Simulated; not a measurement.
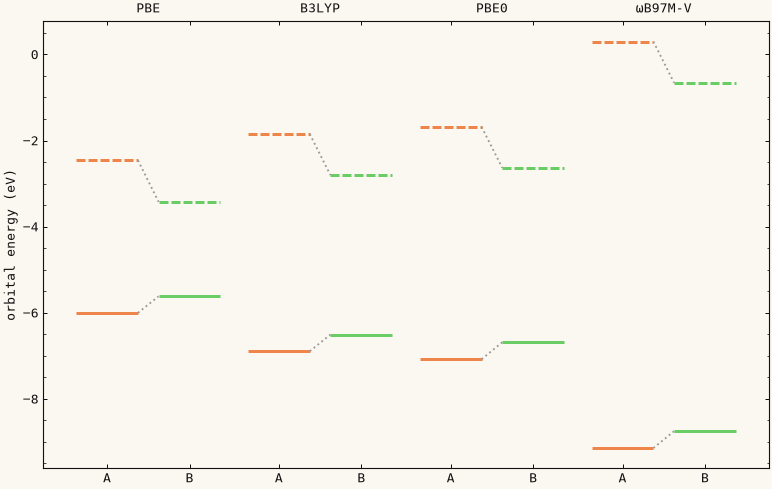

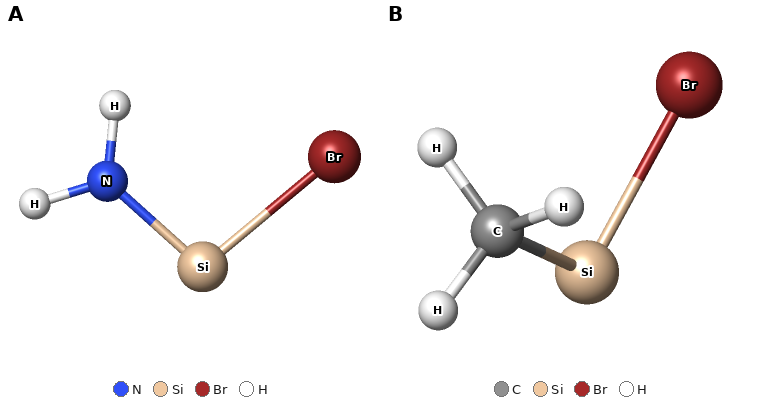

One change: A, SiNH₂Br (SMILES N[Si]Br), becomes B, CH₃BrSi (SMILES C[Si]Br). NH₂ on Si is replaced by CH₃. HOMO (solid) and LUMO (dashed) computed in def2-TZVPP at PBE0-D4/def2-TZVP geometries, both minima by their frequencies, gas phase. Empty levels above zero depend strongly on the basis.

### What does the change do to HOMO and LUMO?

PBE: the HOMO rises by 0.38 eV, the LUMO falls by 0.96 eV, and the separation goes from 3.54 to 2.19 eV. B3LYP: the HOMO rises by 0.39 eV, the LUMO falls by 0.95 eV, and the separation goes from 5.04 to 3.70 eV. PBE0: the HOMO rises by 0.39 eV, the LUMO falls by 0.95 eV, and the separation goes from 5.39 to 4.05 eV. ωB97M-V: the HOMO rises by 0.39 eV, the LUMO falls by 0.96 eV, and the separation goes from 9.44 to 8.09 eV.

### Do the functionals agree on the effect?

They agree on the direction for both levels; the HOMO shift lies between 0.38 and 0.39 eV and the LUMO shift between −0.96 and −0.95 eV, while the separations themselves differ by up to 5.9 eV between functionals.
